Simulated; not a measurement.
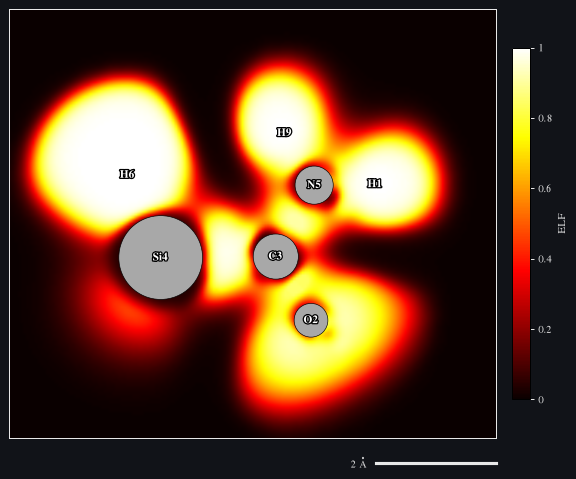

Figure. CH$_{5}$NOSi. ELF on the plane of atoms H1, N5 and H9. Grey discs cover the atomic cores.

The product side of a reaction path; geometry: PBE0-D4/def2-TZVP.

The calculation used RKS PBE0-D4/def2-TZVPP.

```xyz
9

H    -1.6896   -1.1704   -1.3840
O     0.2224   -1.8961    0.0666
C    -0.1241   -0.7488   -0.1391
Si    0.8587    0.6706    0.7077
N    -1.1703   -0.4300   -0.9372
H     0.3104    2.0108    0.3539
H     0.7680    0.4670    2.1724
H     2.2662    0.5737    0.2553
H    -1.4416    0.5231   -1.0955
```

### What does the map show?

The section cuts through H, O, C, Si and N sites. C–O (1.22 Å): the ELF peaks at about 0.85 between the atoms; a short, multiple covalent bond. C–N (1.35 Å): the ELF peaks at about 0.90 between the atoms, as expected for a covalent bond. C–Si (1.92 Å): the ELF peaks at about 1 between the atoms (a covalent bond). N–H (1.00 Å): the ELF climbs to about 1 towards the hydrogen, as it does in any bond to H (a covalent bond by its length). Si–H (1.49 Å): the ELF climbs to about 1 towards the hydrogen. The ELF also peaks beside O2, away from the bonds: lone-pair regions.

Timing: the PBE0-D4/def2-TZVPP run behind this (9 atoms in its input) took 1.9 s of wall time on 4 threads of Intel Xeon Platinum 8175M. Launch command: `dft run in.yaml --threads 4 --pin off --events-out ev --progress --plain --max-ram 9574MiB`. The host was shared, and the program was a development build.
